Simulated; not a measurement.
## Electronic structure of C10H16 in real space

The calculation's input:

```
crystal:
  periodic: [false, false, false]
  atoms:
    - {symbol: C, position_ang: [-0.892293, 0.889455, -0.893653]}
    - {symbol: C, position_ang: [0.893636, -0.891847, -0.889940]}
    - {symbol: C, position_ang: [-0.891304, -0.891763, 0.892365]}
    - {symbol: C, position_ang: [0.890003, 0.894172, 0.891277]}
    - {symbol: C, position_ang: [-1.779433, -0.002264, -0.001277]}
    - {symbol: C, position_ang: [0.002282, -1.779430, 0.002386]}
    - {symbol: C, position_ang: [0.001271, -0.002467, -1.779434]}
    - {symbol: C, position_ang: [-0.002316, 1.779457, -0.002351]}
    - {symbol: C, position_ang: [1.779449, 0.002421, 0.001231]}
    - {symbol: C, position_ang: [-0.001228, 0.002305, 1.779455]}
    - {symbol: H, position_ang: [-1.534239, 1.529392, -1.536634]}
    - {symbol: H, position_ang: [1.536592, -1.533511, -1.530192]}
    - {symbol: H, position_ang: [-1.532582, -1.533349, 1.534370]}
    - {symbol: H, position_ang: [1.530315, 1.537460, 1.532545]}
    - {symbol: H, position_ang: [-2.441113, -0.635118, -0.632055]}
    - {symbol: H, position_ang: [-2.443546, 0.628940, 0.628597]}
    - {symbol: H, position_ang: [-0.627592, -2.443926, -0.628414]}
    - {symbol: H, position_ang: [0.633783, -2.440737, 0.634910]}
    - {symbol: H, position_ang: [-0.628692, -0.635437, -2.441777]}
    - {symbol: H, position_ang: [0.632037, 0.628553, -2.442876]}
    - {symbol: H, position_ang: [0.628446, 2.442387, -0.633913]}
    - {symbol: H, position_ang: [-0.634876, 2.442309, 0.627486]}
    - {symbol: H, position_ang: [2.441761, 0.633707, -0.630450]}
    - {symbol: H, position_ang: [2.442924, -0.626913, 0.633642]}
    - {symbol: H, position_ang: [-0.633627, 0.633468, 2.441204]}
    - {symbol: H, position_ang: [0.630353, -0.627253, 2.443509]}
basis:
  gaussian: {orbitals: def2-TZVP, fitting: {mean_field: def2-universal-jkfit}, initial_orbitals: start.molden}
hamiltonian: {xc: pbe0, dispersion: d4}
scf: {omitted_lower_state_checks: [starts]}
output: {orbitals: {seedname: orbitals}}
```

Run with:

```sh
dft run in.yaml --threads 2 --pin off --events-out ev --progress --plain --max-ram 32768MiB --backend cuda --devices 0, --max-vram 18GiB
```

Geometry: PBE-D4/def2-SVP.

Method: RKS PBE0-D4/def2-TZVP.

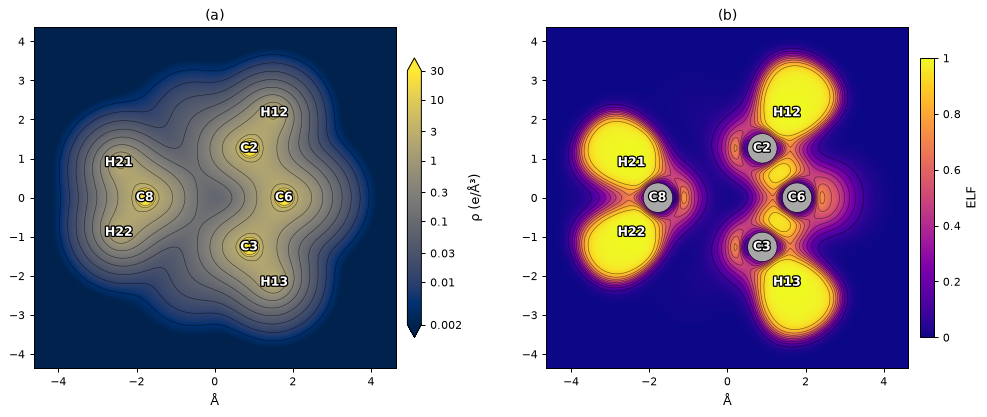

Figure 1. (a) electron density; (b) ELF on the plane of atoms H21, C8 and H22. Grey discs cover the atomic cores in the ELF map.

Question: Read the bonding off the picture.

Answer: Atoms in the plane: C and H.
C–C (1.54 Å): the density is about 1.6 e/Å³ at the midpoint; the ELF peaks at about 0.95 between the atoms; a covalent bond.
C–H (1.11 Å): ρ at the midpoint is about 1.9 e/Å³; the ELF climbs to about 1 towards the hydrogen, as it does in any bond to H; an ordinary covalent bond to hydrogen.

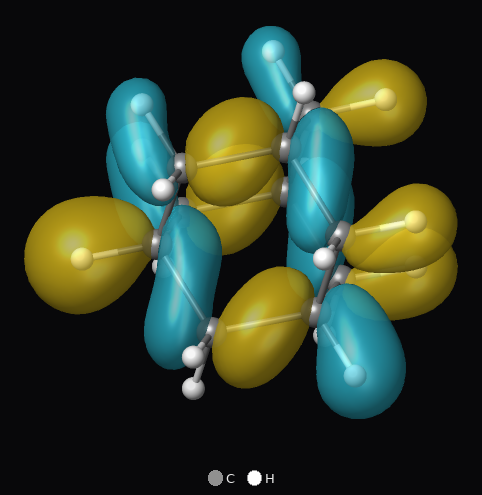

Figure 2. The HOMO at ±0.1 Å⁻³ᐟ² (yellow and cyan are the two phases), seen across its widest extent.

Question: Where does this orbital lie, and at what energy?

Answer: No atom holds more than about 10 % of it (Hirshfeld); by element the shares are C 70 % and H 30 %. It is one of a degenerate set, so its orientation is arbitrary. Its energy is −7.77 eV.

A run of the PBE0-D4/def2-TZVP single point behind this (26 atoms in its input) took 4.6 s of wall time on one NVIDIA H100 GPU, with 2 threads of AMD EPYC 7R13. The host and GPU were shared, and the program was a development build.
